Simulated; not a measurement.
# How many bands does the GW gap of MoSSe/MoSSe/MoSSe (multilayer of trigonal-prismatic sheets) need?

Aim: see how the G0W0 gap of MoSSe/MoSSe/MoSSe (multilayer of trigonal-prismatic sheets) on PBE moves with empty bands and screening cutoff, and what each rung costs.

Calculated with an electronic-structure code; G0W0 on PBE, plane waves, PAW; PAW set soft_1.

## Step 1: The starting structure

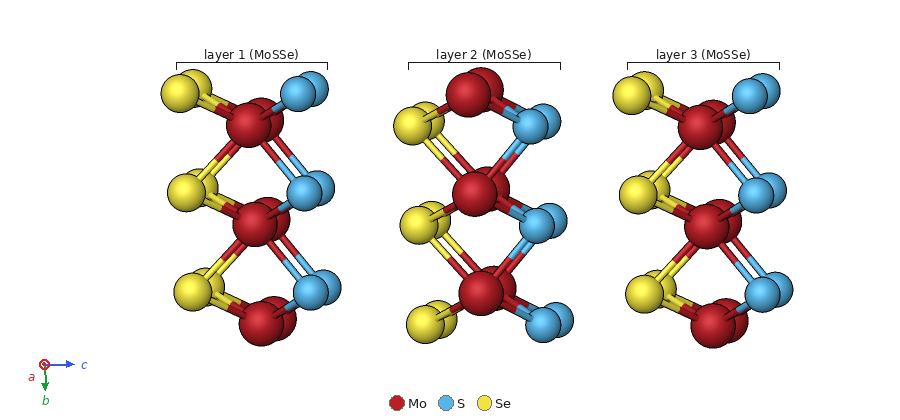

The starting structure, seen from the side, with the c axis across the page (molybdenum red, sulfur blue, selenium yellow). 2×3×1 cells are drawn.

The cell holds 9 atoms: 3 Mo, 3 S and 3 Se. Cell: a = 3.213 Å, b = 3.213 Å, c = 54.500 Å, α = 90.0°, β = 90.0°, γ = 120.0°. Regions: layer 1 (MoSSe), 3 atoms (1 Mo, 1 S and 1 Se); layer 2 (MoSSe), 3 atoms (1 Mo, 1 S and 1 Se); layer 3 (MoSSe), 3 atoms (1 Mo, 1 S and 1 Se). Vacuum lies along c.

The structure was relaxed with PBE-D3(BJ). The runs that relaxed it are not among those shown. The Coulomb interaction is cut off across the vacuum.

## Step 2: 259 empty bands, screening to 38 eV

Now the one-shot GW correction: screening in the RPA, then the self-energy of the levels asked for. This step takes PAW set soft_1 files.

input.yaml reads:

```yaml
crystal:
  lattice:
    - [3.2134993904, 0.0, 0.0]
    - [-1.6067496952, 2.7829721071, 0.0]
    - [0.0, 0.0, 54.5]
  atoms:
    - { symbol: Mo, position: [0.3333333333, 0.6666666667, 0.3876923485] }
    - { symbol: S, position: [0.6666666667, 0.3333333333, 0.4158205254] }
    - { symbol: Se, position: [0.6666666667, 0.3333333333, 0.3563250647] }
    - { symbol: Mo, position: [0.6666666667, 0.3333333333, 0.5017292267] }
    - { symbol: S, position: [0.3333333333, 0.6666666667, 0.529844527] }
    - { symbol: Se, position: [0.3333333333, 0.6666666667, 0.4703934954] }
    - { symbol: Mo, position: [0.3333333333, 0.6666666667, 0.6155233242] }
    - { symbol: S, position: [0.6666666667, 0.3333333333, 0.6436749353] }
    - { symbol: Se, position: [0.6666666667, 0.3333333333, 0.5841645917] }
  periodic: [true, true, false]
kpoints:
  mp_grid: { grid: [9, 9, 1] }
hamiltonian:
  xc: pbe
  pseudopotentials: { kind: paw, paw: { folder: soft_1 } }
scf:
  occupations: { method: fixed }
gw:
  n_empty_bands: 259
  ecut_chi: 38
  qp_bands: [v3, c3]
  qp_kpoints: band_edges
  screening: { model: contour_deformation }
```

On the command line:

```sh
> dft run input.yaml --threads 2 --pin off --max-ram 73728MiB --backend cuda --events-out ev --progress --plain --runs-dir out --devices 1 --max-vram 13GiB
```

Numbers of over 12 decimals in the logs are rounded to 6 here.

What it wrote:

```text
GPUs: using 1 of 1 available (devices: 1).
Engine: dft, x86_64-unknown-linux-gnu
Pseudopotentials: kind: paw
Pseudopotential: Mo, paw, valence charge 14, recommended cutoff 420 eV (normal), soft_1/Mo.paw
Pseudopotential: S, paw, valence charge 6, recommended cutoff 420 eV (normal), soft_1/S.paw
Pseudopotential: Se, paw, valence charge 16, recommended cutoff 420 eV (normal), soft_1/Se.paw
Functional definition: PBE
  parameter kappa = 0.804
  parameter beta = 0.066725
  exchange = pbe_x(kappa = kappa, mu = beta*pi^2/3)
  correlation = pbe_c(beta = beta)
device memory: the entry about to start is reckoned to put 3.7 GiB on a device that reports 46.2 GiB free (of which the cap on the GPU budget leaves the run 13.0 GiB)
GPU FFT provider: cuFFT
GPU libraries: cuBLAS 13.8.2, cuFFT 12.4.0, cuSOLVER 12.3.4
Crystal: 9 atoms, lattice volume = 487.398 Å³
Basis set: ecut = 420 eV, 9663 PW (Γ)
Bands: 65, of which v1, the nominal top of the filled ones, is band 54 counted from 1 (53 counted from 0)
Symmetry: 6 space group operations
Space group: P3m1 (ITA 156), of the structure as read, at distance tolerance 7.9e-5 Å
k-points: 12 of 81 (time reversal used)
Non-local potential: Mo, projectors of the file, l = 0: 3, l = 1: 2, l = 2: 2, l = 3: 1
Non-local potential: S, projectors of the file, l = 0: 2, l = 1: 2, l = 2: 1
Non-local potential: Se, projectors of the file, l = 0: 2, l = 1: 2, l = 2: 3, l = 3: 1
PAW form: soft (Blöchl's): semilocal exchange-correlation on the pseudo side does not see the compensation charge
PAW one-centre angular grid: Mo, 590 points (default); XC on 64 Gauss nodes
PAW one-centre angular grid: S, 110 points (default); XC on 64 Gauss nodes
PAW one-centre angular grid: Se, 590 points (default); XC on 64 Gauss nodes
Initial density: superposition of atomic densities (neutral atoms: chi_scale 0, normalization atom)
Initial wavefunctions: pseudopotential atomic-orbital guess
GPU buffer pool allocated for 216000 grid points (all kernels)
GPU transforms: local potential and band sums: pruned to the plane-wave sphere, on 24×24×375
Functional: x = pbe(κ = 0.804, μ = 0.219515), c = pbe(β = 0.066725)
SCF iter   1: F=—  HF=-33992.072740 eV  |F-HF|=—  |Δ(HF+E_count)|=         —  Δρ=4.63e-2  dr2=1.63e1  ethr=3.10e-3  ⟨swp⟩=7.0  Hψ=3724  notcnv=0  defer=90
preconditioner: auto → Resta (q_TF=auto, 2.122 Å⁻¹)  ε∞=3.1  [insulator: Δε(μ)=1.010 eV  Ē_g=8.612 eV  n_scr=36 (ndim 8)  ℏωp=12.4 eV  f_vac=0.646  ε∞_Penn≈3.1  vacuum switching on, ρ_ref=5.4e-3 e/Å³]
SCF iter   2: F=—  HF=-33990.013204 eV  |F-HF|=—  |Δ(HF+E_count)|=    2.06e0  Δρ=3.04e-2  dr2=7.48e1  ethr=3.10e-3  ⟨swp⟩=4.8  Hψ=2130  notcnv=0  defer=104  recentre
SCF iter   3: F=—  HF=-34000.813695 eV  |F-HF|=—  |Δ(HF+E_count)|=    1.08e1  Δρ=8.25e-2  dr2=3.81e3  ethr=3.10e-3  ⟨swp⟩=5.4  Hψ=1785  notcnv=0  defer=97
SCF iter   4: F=—  HF=-33988.734036 eV  |F-HF|=—  |Δ(HF+E_count)|=    1.21e1  Δρ=1.51e-2  dr2=1.18e0  ethr=3.10e-3  ⟨swp⟩=4.0  Hψ=1315  notcnv=0  defer=97
SCF iter   5: F=—  HF=-33989.027755 eV  |F-HF|=—  |Δ(HF+E_count)|=   2.94e-1  Δρ=2.94e-2  dr2=3.45e2  ethr=1.09e-3  ⟨swp⟩=3.2  Hψ=1608  notcnv=0  defer=104  recentre
SCF iter   6: F=—  HF=-33988.469845 eV  |F-HF|=—  |Δ(HF+E_count)|=   5.58e-1  Δρ=5.10e-3  dr2=1.98e-1  ethr=1.09e-3  ⟨swp⟩=2.8  Hψ=1107  notcnv=0  defer=102
SCF iter   7: F=—  HF=-33988.468473 eV  |F-HF|=—  |Δ(HF+E_count)|=   1.37e-3  Δρ=3.74e-3  dr2=1.27e-1  ethr=1.83e-4  ⟨swp⟩=3.6  Hψ=1344  notcnv=0  defer=108
SCF iter   8: F=—  HF=-33988.459821 eV  |F-HF|=—  |Δ(HF+E_count)|=   8.65e-3  Δρ=1.50e-3  dr2=7.48e-2  ethr=1.17e-4  ⟨swp⟩=2.9  Hψ=1017  notcnv=0  defer=108
SCF iter   9: F=—  HF=-33988.461916 eV  |F-HF|=—  |Δ(HF+E_count)|=   2.09e-3  Δρ=9.12e-4  dr2=5.99e-2  ethr=6.93e-5  ⟨swp⟩=2.5  Hψ=1129  notcnv=0  defer=108
SCF iter  10: F=—  HF=-33988.460221 eV  |F-HF|=—  |Δ(HF+E_count)|=   1.70e-3  Δρ=4.56e-4  dr2=4.97e-2  ethr=5.54e-5  ⟨swp⟩=2.0  Hψ=806  notcnv=0  defer=105
[...]
SCF iter  13: F=—  HF=-33988.455704 eV  |F-HF|=—  |Δ(HF+E_count)|=   3.49e-3  Δρ=4.88e-4  dr2=6.19e-3  ethr=3.75e-5  ⟨swp⟩=2.2  Hψ=914  notcnv=0  defer=108
SCF iter  14: F=—  HF=-33988.454667 eV  |F-HF|=—  |Δ(HF+E_count)|=   1.04e-3  Δρ=5.27e-4  dr2=3.95e-3  ethr=5.73e-6  ⟨swp⟩=3.2  Hψ=1239  notcnv=0  defer=108
SCF iter  15: F=—  HF=-33988.454215 eV  |F-HF|=—  |Δ(HF+E_count)|=   4.51e-4  Δρ=1.70e-4  dr2=5.72e-4  ethr=3.66e-6  ⟨swp⟩=2.8  Hψ=1028  notcnv=0  defer=106
SCF iter  16: F=—  HF=-33988.454217 eV  |F-HF|=—  |Δ(HF+E_count)|=   2.07e-6  Δρ=1.37e-4  dr2=3.54e-4  ethr=5.30e-7  ⟨swp⟩=2.8  Hψ=1183  notcnv=0  defer=104
SCF iter  17: F=—  HF=-33988.454184 eV  |F-HF|=—  |Δ(HF+E_count)|=   3.34e-5  Δρ=6.28e-5  dr2=3.64e-5  ethr=3.27e-7  ⟨swp⟩=2.5  Hψ=997  notcnv=0  defer=93
SCF iter  18: F=—  HF=-33988.454184 eV  |F-HF|=—  |Δ(HF+E_count)|=   5.43e-7  Δρ=3.89e-5  dr2=2.07e-5  ethr=3.37e-8  ⟨swp⟩=3.1  Hψ=1273  notcnv=0  defer=82
SCF iter  19: F=—  HF=-33988.454184 eV  |F-HF|=—  |Δ(HF+E_count)|=   5.77e-7  Δρ=1.94e-5  dr2=2.20e-6  ethr=1.92e-8  ⟨swp⟩=2.6  Hψ=1004  notcnv=0  defer=82
SCF iter  20: F=—  HF=-33988.454184 eV  |F-HF|=—  |Δ(HF+E_count)|=   5.30e-7  Δρ=1.25e-5  dr2=1.87e-6  ethr=2.04e-9  ⟨swp⟩=3.2  Hψ=1351  notcnv=0  defer=79
SCF iter  21: F=—  HF=-33988.454184 eV  |F-HF|=—  |Δ(HF+E_count)|=   8.38e-8  Δρ=4.78e-6  dr2=4.83e-7  ethr=1.73e-9  ⟨swp⟩=2.8  Hψ=1091  notcnv=0  defer=79
SCF iter  22: F=-33988.454184 eV  HF=-33988.454184 eV  |F-HF|=1.50e-9  |Δ(HF+E_count)|=   1.61e-8  Δρ=2.14e-6  dr2=2.53e-8  ethr=9.26e-11  ⟨swp⟩=17.0  Hψ=4556  notcnv=0
SCF 1 converged in 22 iterations: F = -33988.454184 eV  dr2 = 2.53e-8
  greatest PAW one-centre occupation: 1.000 electrons in one spin orbital (limit 2), on the Se atom at site 5 (counted from 0), in its partial waves of l = 2
device memory: the entry about to start is reckoned to put 4.2 GiB (of the 4.4 GiB reckoned in all, the device holds 0.2 GiB already) on a device that reports 46.5 GiB free (of which the cap on the GPU budget leaves the run 12.9 GiB)
NSCF: frozen V_eff on 12 k-points
the band table was solved once the SCF had ended and its energy, with any forces and stress, was formed, with the checks that follow a solve (4304 applications of the Hamiltonian). They found nothing against the state; the energy, forces and stress were not computed again (output.eigenvalues in the input reference)
device memory: the entry about to start is reckoned to put 4.8 GiB on a device that reports 46.7 GiB free (of which the cap on the GPU budget leaves the run 13.0 GiB)
NSCF: frozen V_eff on 12 k-points
G₀W₀ screening: q 1/12
[... further progress lines ...]
device memory: the entry about to start is reckoned to put 1.4 GiB on a device that reports 47.5 GiB free (of which the cap on the GPU budget leaves the run 13.0 GiB)
NSCF: frozen V_eff on 1 k-points
SCF converged after 22 iterations
Free energy (F): -33988.454184 eV
Harris-Foulkes:  -33988.454184 eV  (|F-HF|=1.50e-9)
Internal energy: -33988.454184 eV  (E = F + TS)
E sigma→0 (E₀):  -33988.454184 eV
Fermi energy:    -4.814692 eV
--- Per-component energies (eV) ---
  E_band       = -3291.929098
  E_kinetic    = 1920.097382
  E_local      = -908958.190920  (includes V_loc(G=0)·N_el)
  E_nonlocal   = -514.734578
  E_hartree    = 453257.028503
  E_xc         = -1053.424401
  E_vxc        = -1182.219862  (∫ρ·V_xc dr)
  E_paw        = -17850.558263  (= ΣΔE_a)
  E_vpaw       = -1070.925467  (= ΣTr[D̂ρ^β])
  E_aug_tail   = -0.000961  (compensation charges beyond the density's cutoff)
  E_ewald      = 439211.329053
  E_smearing   = -0.000000  (= −TS)
  E_closure    = 0.000000  (closes the sum)
  Σ components = -33988.454184   (vs F -33988.454184, Δ=0.00e0)
--- Band table (eV; the first three rows and the last of 12) ---
  k-point 0: bands = [... 50 lower, -6.1230, -5.8163, -5.3682, -4.8147, -3.3931, -3.3931, -3.0348, -3.0348, ... 7 higher]
  k-point 1: bands = [... 50 lower, -6.2553, -5.8794, -5.4341, -5.0396, -3.7116, -3.5105, -3.3671, -3.0309, ... 7 higher]
  k-point 2: bands = [... 50 lower, -6.4558, -6.3756, -6.0360, -5.5376, -4.2996, -3.7860, -3.6976, -3.2418, ... 7 higher]
  k-point 11: bands = [... 50 lower, -7.1172, -6.2684, -5.6505, -4.9947, -4.5755, -3.9475, -3.5969, -3.2988, ... 7 higher]
  ° read free of the cell's end (the report's vacuum.weakly_bound_levels)
--- G₀W₀: contour deformation, 8 samples at zero and on the imaginary axis and 2 off it, 81 q-points, 259 empty bands' worth ---
  eigenvalues of the whole cell's RPA ε∞ on this k-mesh (on a slab, of 1 + 4πα/V) = 1.2941, 6.2427, 6.2427; static W/v taken at q = 0 is 0.296432
  gw.qp_kpoints: band_edges: 12 of 12 stored k-points solved, in 1 pass; an edge of the gap read off the rows below is read off those points alone
    ik  band        ε_KS         Σx   Σc(E_QP)       V_xc       Z   E_QP_lin       E_QP  E_QP is
     0    52     -5.8163   -18.6639     1.6755   -17.2853  0.7445    -5.5208    -5.5194  root
     0    53     -5.3682   -18.8069     1.4001   -17.7906  0.7377    -4.9867    -4.9844  root
     0    54     -4.8147   -19.2396     1.1554   -18.5554  0.7390    -4.3465    -4.3435  root
     0    55     -3.3931   -13.8770    -3.6463   -18.4975  0.7344    -2.3874    -2.4191  root
     0    56     -3.3931   -13.8770    -3.6463   -18.4975  0.7344    -2.3874    -2.4191  root
     0    57     -3.0348   -13.8958    -3.6003   -18.3826  0.7185    -2.1102    -2.1483  root
     1    52     -5.8794   -18.9849     1.6241   -17.7041  0.7464    -5.5378    -5.5362  root
     1    53     -5.4341   -18.6619     1.7132   -17.2573  0.7420    -5.1272    -5.1255  root
     1    54     -5.0396   -19.1565     1.3075   -18.2888  0.7352    -4.6028    -4.5998  root
     1    55     -3.7116   -13.5535    -3.4884   -17.9532  0.7401    -2.7731    -2.8003  root
     1    56     -3.5105   -13.9875    -3.6804   -18.6130  0.7328    -2.5345    -2.5654  root
     1    57     -3.3671   -14.0979    -3.5985   -18.6264  0.7238    -2.4027    -2.4371  root
     2    52     -6.3756   -18.6415     1.9724   -16.9198  0.7342    -6.1265    -6.1250  root
     2    53     -6.0360   -18.6648     1.9366   -16.9962  0.7399    -5.7694    -5.7680  root
     2    54     -5.5376   -19.0504     1.6674   -17.7543  0.7262    -5.1692    -5.1664  root
     2    55     -4.2996   -13.5693    -3.3883   -17.8324  0.7421    -3.4031    -3.4248  root
     2    56     -3.7860   -14.4396    -3.4632   -18.8431  0.7297    -2.8148    -2.8456  root
     2    57     -3.6976   -14.0643    -3.6196   -18.6297  0.7450    -2.7273    -2.7518  root
     3    52     -6.4666   -18.7216     2.0581   -16.9212  0.7309    -6.2106    -6.2089  root
     3    53     -6.0160   -19.2480     2.1587   -17.3579  0.7372    -5.7489    -5.7474  root
     3    54     -5.9142   -18.6856     1.7648   -17.2419  0.7228    -5.5957    -5.5930  root
     3    55     -4.1843   -14.1744    -3.6605   -18.7675  0.7338    -3.2237    -3.2517  root
     3    56     -4.0670   -15.3791    -3.6261   -20.0358  0.7278    -3.0008    -3.0364  root
     3    57     -3.5117   -14.3602    -3.7502   -19.0627  0.7364    -2.5327    -2.5594  root
[...]
10    56     -3.6950   -15.5506    -3.5448   -20.1132  0.7341    -2.6468    -2.6772  root
    10    57     -3.4124   -13.8833    -4.0285   -18.8813  0.7305    -2.4067    -2.4429  root
    11    52     -6.2684   -18.9921     0.8613   -18.6182  0.7355    -5.7843    -5.7810  root
    11    53     -5.6505   -18.9359     0.8625   -18.5862  0.7408    -5.1408    -5.1377  root
    11    54     -4.9947   -18.9586     0.8507   -18.6134  0.7354    -4.4928    -4.4892  root
    11    55     -4.5755   -16.1112    -3.3043   -20.4661  0.7313    -3.4950    -3.5249  root
    11    56     -3.9475   -16.1225    -3.3000   -20.4738  0.7356    -2.8687    -2.8962  root
    11    57     -3.5969   -12.7594    -3.8575   -17.5107  0.7434    -2.6802    -2.7030  root
```

Elapsed: 55 s, on 1 × NVIDIA H100 80GB HBM3 (shared by 6 runs) with 2 threads of AMD EPYC 7R13 (Zen 3), shared host; peak memory 2.1 GiB.

Numbers from this step:

- bands summed: 313
- plane waves in the screening matrix: 289
- q-points in the mesh: 81
- G0W0 gap on the mesh: 0.6916 eV
- k of the valence top: 0, 0, 0
- k of the conduction bottom: 0.1111, 0.2222, 0
- starting gap on the mesh: 0.2392 eV
- Z at the valence top: 0.7390
- Z at the conduction bottom: 0.7431
- least direct G0W0 gap on the computed points: 0.9643 eV

The gap on the mesh goes from 0.24 eV to 0.69 eV, a correction of +0.45 eV, though a band edge has moved to another state.

## Step 3: 648 empty bands, screening to 70 eV

Another rung: the empty bands reach about as high as the screening cutoff, so the two stay in balance.

input.yaml, as its differences from that of step 2:

```diff
@@ -23,5 +23,6 @@
   occupations: { method: fixed }
+  convergence: { dr2_threshold: 1.0e-10 }
 gw:
-  n_empty_bands: 259
-  ecut_chi: 38
+  n_empty_bands: 648
+  ecut_chi: 70.0
   qp_bands: [v3, c3]
```

What it wrote:

```text
GPUs: using 1 of 1 available (devices: 1).
[...]
GPU FFT provider: cuFFT
GPU libraries: cuBLAS 13.8.2, cuFFT 12.4.0, cuSOLVER 12.3.4
Crystal: 9 atoms, lattice volume = 487.398 Å³
Basis set: ecut = 420 eV, 9663 PW (Γ)
Bands: 65, of which v1, the nominal top of the filled ones, is band 54 counted from 1 (53 counted from 0)
Symmetry: 6 space group operations
[...]
k-points: 12 of 81 (time reversal used)
[...]
GPU buffer pool allocated for 216000 grid points (all kernels)
[...]
SCF iter   1: F=—  HF=-33992.072740 eV  |F-HF|=—  |Δ(HF+E_count)|=         —  Δρ=4.63e-2  dr2=1.63e1  ethr=3.10e-3  ⟨swp⟩=7.0  Hψ=3724  notcnv=0  defer=90
[...]
SCF iter  27: F=-33988.454184 eV  HF=-33988.454184 eV  |F-HF|=1.50e-9  |Δ(HF+E_count)|=  2.55e-10  Δρ=6.30e-8  dr2=7.84e-11  ethr=1.00e-12  ⟨swp⟩=18.1  Hψ=3781  notcnv=0
SCF 1 converged in 27 iterations: F = -33988.454184 eV  dr2 = 7.84e-11
[...]
NSCF: frozen V_eff on 12 k-points
[...]
G₀W₀ screening: q 1/12
[... further progress lines ...]
[...]
SCF converged after 27 iterations
Free energy (F): -33988.454184 eV
[...]
Internal energy: -33988.454184 eV  (E = F + TS)
E sigma→0 (E₀):  -33988.454184 eV
Fermi energy:    -4.814767 eV
[...]
--- Band table (eV; the first three rows and the last of 12) ---
  k-point 0: bands = [... 50 lower, -6.1231, -5.8162, -5.3682, -4.8148, -3.3931, -3.3931, -3.0347, -3.0347, ... 7 higher]
  k-point 1: bands = [... 50 lower, -6.2554, -5.8794, -5.4341, -5.0397, -3.7115, -3.5104, -3.3670, -3.0309, ... 7 higher]
  k-point 2: bands = [... 50 lower, -6.4559, -6.3757, -6.0361, -5.5377, -4.2995, -3.7859, -3.6976, -3.2418, ... 7 higher]
  k-point 11: bands = [... 50 lower, -7.1173, -6.2683, -5.6505, -4.9948, -4.5754, -3.9475, -3.5968, -3.2990, ... 7 higher]
  ° read free of the cell's end (the report's vacuum.weakly_bound_levels)
[...]
bands read: the sum over 702 bands ends inside a degenerate multiplet in 1 slot, whose members it reads at an even weight; the widest, k=0: bands 702 to 703 (counted from 1) at 1/2 each
[...]
0    52     -5.8162   -18.6639     1.3401   -17.2852  0.7370    -5.8549    -5.8548  root
     0    53     -5.3682   -18.8069     1.0689   -17.7907  0.7300    -5.3155    -5.3155  root
     0    54     -4.8148   -19.2397     0.7999   -18.5555  0.7310    -4.6993    -4.6990  root
     0    55     -3.3931   -13.8770    -3.9887   -18.4975  0.7258    -2.7494    -2.7614  root
     0    56     -3.3931   -13.8770    -3.9887   -18.4975  0.7258    -2.7494    -2.7614  root
     0    57     -3.0347   -13.8958    -3.9453   -18.3826  0.7103    -2.4799    -2.4933  root
     1    52     -5.8794   -18.9848     1.2803   -17.7040  0.7388    -5.8799    -5.8799  root
     1    53     -5.4341   -18.6620     1.3832   -17.2574  0.7344    -5.4555    -5.4555  root
[...]
11    54     -4.9948   -18.9586     0.5068   -18.6135  0.7282    -4.8335    -4.8332  root
    11    55     -4.5754   -16.1112    -3.6627   -20.4661  0.7231    -3.8717    -3.8833  root
    11    56     -3.9475   -16.1225    -3.6690   -20.4737  0.7273    -3.2555    -3.2653  root
    11    57     -3.5968   -12.7594    -4.1538   -17.5107  0.7373    -2.9898    -2.9993  root
```

Elapsed: 4.9 min, on 1 × NVIDIA H100 80GB HBM3 (shared by 6 runs) with 2 threads; peak memory 3.8 GiB; 6.9 min of CPU time.

This step gave:

```
bands summed                                 : 702
plane waves in the screening matrix          : 639
q-points in the mesh                         : 81
G0W0 gap on the mesh                         : 0.7378 eV
k of the valence top                         : 0, 0, 0
k of the conduction bottom                   : 0.1111, 0.2222, 0
starting gap on the mesh                     : 0.2393 eV
Z at the valence top                         : 0.7310
Z at the conduction bottom                   : 0.7361
least direct G0W0 gap on the computed points : 0.9499 eV
```

Against the run with 9×9×1 mesh, 259 empty bands, screening to 38 eV, PAW set soft_1 files, the gap moves by +0.05 eV.

## Step 4: Convergence and cost

Times are wall times on 1 × NVIDIA H100 80GB HBM3 (shared by 6 runs) with 2 threads of AMD EPYC 7R13 (Zen 3), shared host, good to a factor of about two.

```
 mesh           files            frequency  bands summed  cutoff (eV)  start (eV)  G0W0 (eV)     time  host memory (GiB)
9×9×1  PAW set soft_1  contour deformation           313           38       0.239      0.692     55 s                2.1
9×9×1  PAW set soft_1  contour deformation           702           70       0.239      0.738  4.9 min                3.8
```

The parts of the quasiparticle energy at the two band edges (eV; QP = start + Σx + Σc − Vxc):

```
      run               edge  start      Σx     Σc     Vxc     Z     QP
313 bands        valence top  -4.81  -19.24   1.16  -18.56  0.74  -4.34
313 bands  conduction bottom  -4.52  -13.73  -3.28  -17.88  0.74  -3.65
702 bands        valence top  -4.81  -19.24   0.80  -18.56  0.73  -4.70
702 bands  conduction bottom  -4.52  -13.73  -3.59  -17.88  0.74  -3.96
```

 Where G0W0 reorders the edges (313 bands and 702 bands), the two states listed lie further apart at the start than the starting gap.

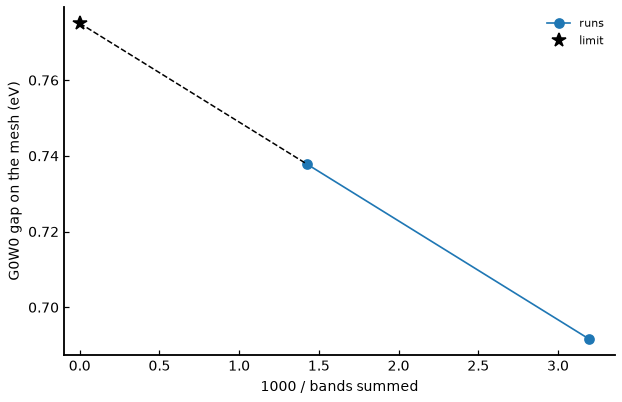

The gap against one over the number of bands; the dashed line carries the two highest rungs to the limit.

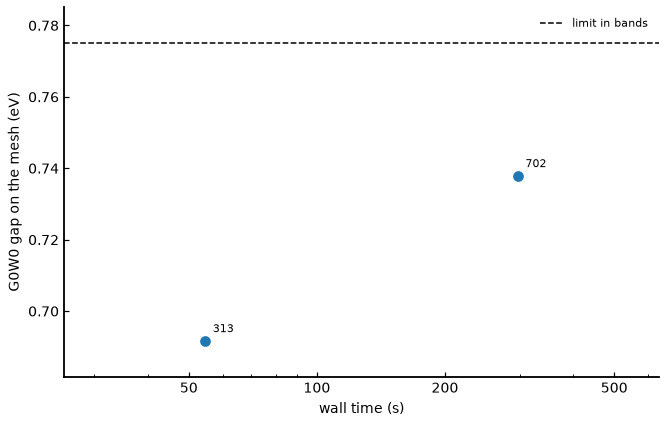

Result against wall time.

## Step 5: What came out

```
313 bands, 38 eV                    : 0.692 eV
702 bands, 70 eV                    : 0.738 eV
estimated limit in bands and cutoff : 0.78 eV
mesh and start                      : 9×9×1, PBE
```

A line in one over the bands through the two rungs gives 0.78 eV, +0.04 eV from the top rung; with two points alone it is an unchecked estimate. The rungs stand 0.08 eV (313 bands) and 0.04 eV (702 bands) from it. From 313 to 702 bands the gap moves by +0.05 eV while the time grows 5.4-fold. Σc changes by −0.36 eV at the valence top and −0.31 eV at the conduction bottom, so the levels themselves move more than the gap between them. The mesh in the plane is coarse for a sheet; gap and any exciton binding can still move on denser ones. The many-body steps are scalar-relativistic: spin-orbit coupling is not in them.

[Paths, hosts, dates, memory and timing lines, banners, echoed tables and standing remarks are left out of the program output.]

[Logs are printed without paths, hosts, clocks, repeated set-up lines and the standing remarks that a program may print on its own settings, such as how far it seeks lower states.]

[Runs of the session that timed out or met a known fault of the program may be left out.]

[Cells called generated may have been cut or substituted from an entry of the Crystallography Open Database or the Materials Project.]

[Hosts, paths, dates, database ids (printed as entryN), source tags and the programs' standing remarks are cut or masked in the printed files.]
